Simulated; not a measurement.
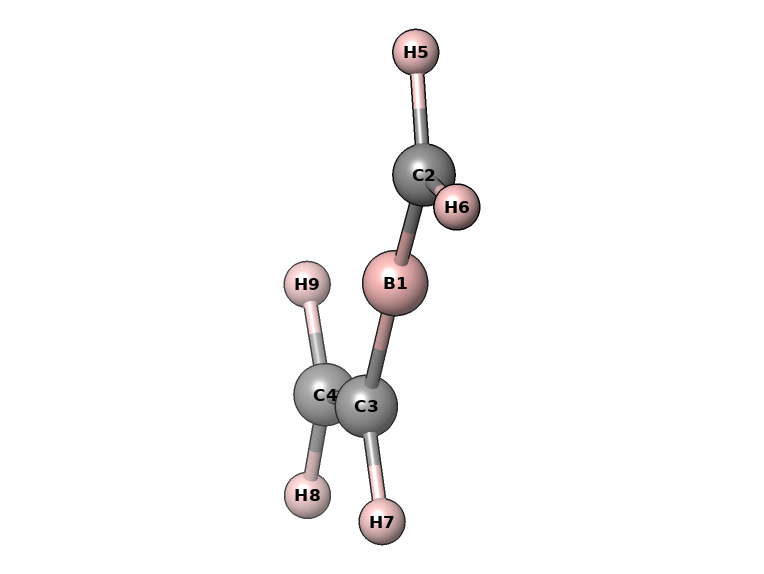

C4 lies behind C3. The molecule seen a little off the C3–C4 bond, C3 in front. Atoms fade into the background with distance from the viewer. Computed geometry: PBE-D4/def2-SVP optimisation. No frequency run is at hand to confirm it as a minimum.

Question: What is the torsion angle B1–C3–C4–H8? The sign is positive where the front bond must turn clockwise to cover the back bond.

Answer: 180°, antiperiplanar (anti).

Timing: the calculation behind this (9 atoms in its input) needed 20 s of wall time on 2 threads of Intel Xeon Platinum 8259CL. The host was shared, and the program was a development build.
